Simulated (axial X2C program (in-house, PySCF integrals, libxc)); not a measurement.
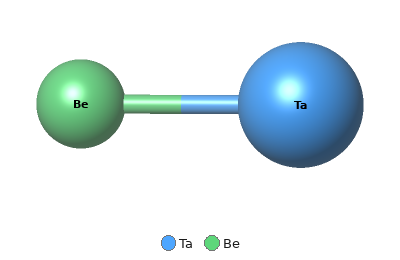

The molecule at the reference distance of 2.322 Å.

## Relativistic diatomic calculation for TaBe

System: TaBe, single determinant with M_S = 5/2 and |Λ| = 2.
Method: HF, spin-free X2C-1e, Ta dyall-cv3z, Be dyall-cv3z (cores contracted) (axial X2C program (in-house, PySCF integrals, libxc)).

**Input file**
```
{"zs": [73, 4], "q": 0, "bas": ["dyall-cv3z", "dyall-cv3z"], "levels": ["PBE0", "HF", "B97-3"], "cc": true, "r0": 2.48, "thr": -1.0, "nmax": 90, "npts": 10, "nst": 2, "ntry": 6}
```

The line is the task of a batch: nuclear charges, charge, bases, the levels to run, a first guess of the distance and further settings. This report covers HF without spin-orbit coupling. The log is that of the reference distance 2.322 Å.

Launched within a batch (the task file carries these settings):
```bash
python <driver script> task.json out
```

**Output**
```
spin-free X2C-1e  HF
basis functions 239  fitting functions 1154  grid points 5080
iter        total energy     max residual
   1     -15614.733260785     1.04e+00
   2     -15614.773670805     2.79e-02
   3     -15614.775726099     1.84e-01
   4     -15614.779282733     2.50e-02
   5     -15614.779931896     7.80e-03
   6     -15614.780509579     1.99e-02
   7     -15614.780682098     1.06e-02
   8     -15614.780955883     9.48e-03
   9     -15614.781108099     1.36e-02
  10     -15614.781236831     7.46e-03
  11     -15614.781294012     6.92e-04
  12     -15614.781317785     2.73e-03
  13     -15614.781324035     1.54e-03
  14     -15614.781325409     1.95e-04
  15     -15614.781325676     2.03e-04
  16     -15614.781325733     1.31e-04
  17     -15614.781325747     1.95e-05
  18     -15614.781325751     2.36e-05
  19     -15614.781325752     1.76e-05
  20     -15614.781325752     3.31e-06
  21     -15614.781325753     3.86e-06
  22     -15614.781325753     3.42e-06
  23     -15614.781325753     9.01e-07
converged
one-electron -21574.28999933  Coulomb 6211.55947597  exact exchange -318.59677378  xc functional 0.00000000  nuclear repulsion 66.54597140
correlated 7  virtual 295  natural virtual 90  E(MP2) -0.104872059  MP2 remainder -0.002750615
iter   CCSD correlation   residual
   1     -0.114589980   1.40e-01
   2     -0.122001168   7.70e-02
   3     -0.124384565   4.02e-02
   4     -0.125750883   2.49e-02
   5     -0.126559093   1.30e-02
   6     -0.126694789   5.25e-03
   7     -0.126783892   2.34e-03
   8     -0.126787456   1.01e-03
   9     -0.126789758   4.57e-04
  10     -0.126788471   1.92e-04
  11     -0.126790545   8.65e-05
  12     -0.126790577   4.50e-05
  13     -0.126791051   2.38e-05
  14     -0.126791003   1.19e-05
  15     -0.126790984   5.54e-06
(T) -0.008670639154687937  T1 0.1023  D1 0.1697  max T2 0.094
```

**The points of the curve**

| R (Å) | E (hartree) | dipole (D; origin at the first atom, positive when the second is positive) | highest filled (eV) | lowest empty (eV) |
| --- | --- | --- | --- | --- |
| 2.183 | −15614.773294 | −3.25 | −6.33 | −0.04 |
| 2.252 | −15614.777957 | −3.40 | −6.41 | −0.04 |
| 2.322 | −15614.781326 | −3.42 | −6.47 | −0.04 |
| 2.403 | −15614.783893 | −3.36 | −6.51 | −0.03 |
| 2.485 | −15614.785209 | −3.28 | −6.50 | −0.01 |

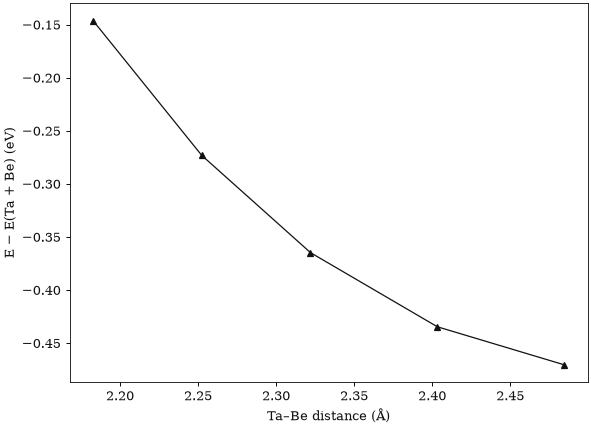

Energy at 5 bond lengths, for one set of occupations held fixed; the line joins the points. The lowest point is at 2.48 Å, the end of the range, so no minimum is bracketed. The lowest point lies 0.47 eV below Ta + Be.

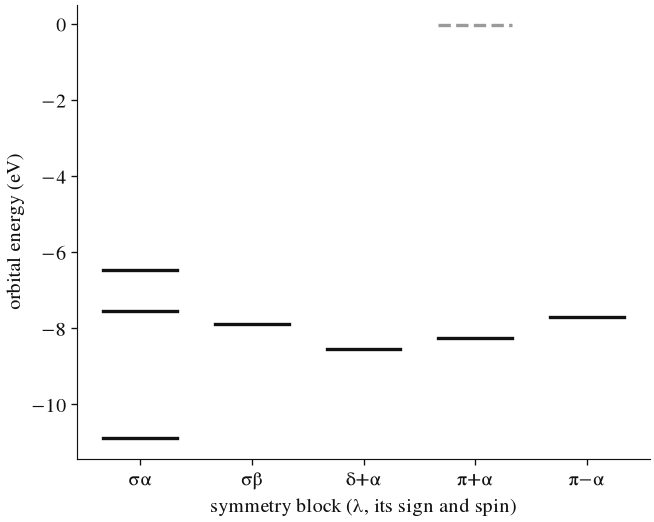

Orbital energies near the frontier at 2.32 Å, filled (solid) and empty (dashed); a label such as π−α means λ = −1 and α spin. The highest filled orbital (σα; 51 % Be p, 19 % Be s) lies at −6.47 eV, the lowest empty one (π+α; 76 % Ta p, 22 % Be p) at −0.04 eV.

**Results in brief**

```tsv
quantity	value
outcome	converged
largest ⟨S²⟩ along the curve	8.81
hardware	1 thread of Arm Neoverse V2, 24 GiB of memory available, shared host
wall time	8.6 s
peak memory	0.57 GiB
```

**Remarks**

Hartree–Fock lacks correlation, so it usually binds too weakly. Caveats: 5 of the 10 points asked for were kept.
